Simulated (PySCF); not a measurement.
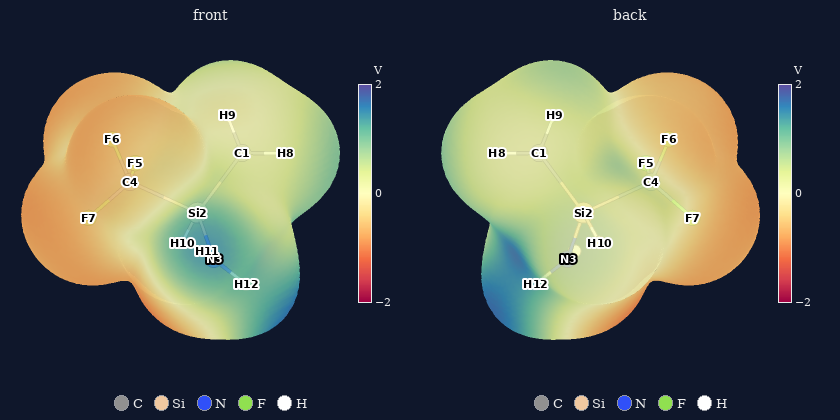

Figure 1: C2H5F3NSi (doublet). The molecular electrostatic potential painted on the density surface at 0.001 e/bohr³, seen from the front and from behind; red is negative and blue positive.

Geometry: GFN2-xTB.

Theory: PySCF 2.14.0, density-fitted response routines, UKS B3LYP, pcH-1 on C F H N Si, non-relativistic, mean-field spin-orbit, GIAO.

Input file:

```
{"job": {"kind": "epr", "basis": "pcH-1"}, "charge": 0, "multiplicity": 2}
C     -0.204938     1.773675     0.525929
Si     0.321871     0.305227    -0.457825
N      1.677495    -0.615802     0.041443
C     -1.128414    -0.980036    -0.220103
F     -1.160161    -1.509169     1.023773
F     -2.345074    -0.431685    -0.417912
F     -1.054319    -2.028129    -1.062315
H      0.481308     2.349776     1.122641
H     -1.220772     2.130409     0.542384
H      0.415798     0.514255    -1.902226
H      1.610236    -1.267428     0.807436
H      2.608168    -0.241778    -0.029250
```

Launched as:

```sh
OMP_NUM_THREADS=1 python probes_run.py task.json out
```

Where is the surface potential most negative and most positive?

The most negative region (about −1.0 V) lies over N3, the most positive (about +1.7 V) over Si2 and H12.

The PySCF run behind this (12 atoms in its input) took 59 s of wall time on one thread of Arm Neoverse V2, with a peak memory of 0.9 GiB. The host was shared with other jobs.
